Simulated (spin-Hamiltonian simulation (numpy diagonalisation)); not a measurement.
# Powder EPR of an arsenic-centred radical at 9.6 GHz

A spin Hamiltonian for an arsenic-centred radical, solved numerically at 9.6 GHz and averaged over a powder, gives this EPR spectrum. It is a simulation with set parameters, not a fit to a sample.

Parameters: spin S = 1/2; g = 2.0331; A⊥(⁷⁵As) = 104 MHz and A∥(⁷⁵As) = 657 MHz; line width 3 mT from peak to peak.

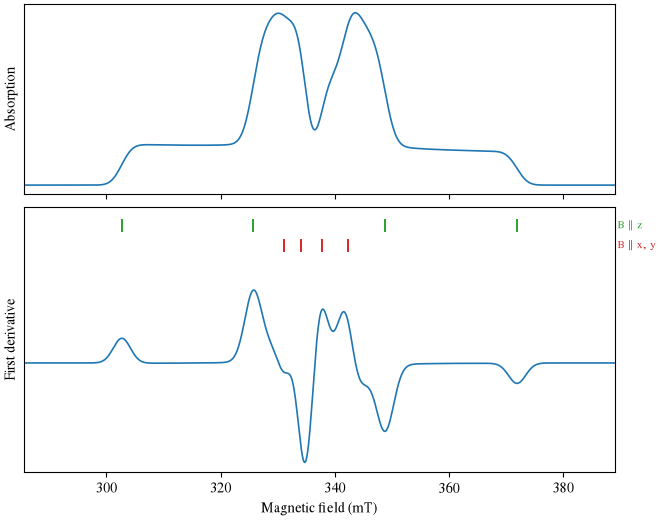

The marks above the curve show where single crystallites absorb with the field along the named axis, the nucleus included.

**How do the four marks for a field along z give the size of the hyperfine constant?** They run from 302.7 to 372.0 mT, 23.09 mT a step. With g = 2.033, |A| = g μ_B ΔB / h = 657 MHz.
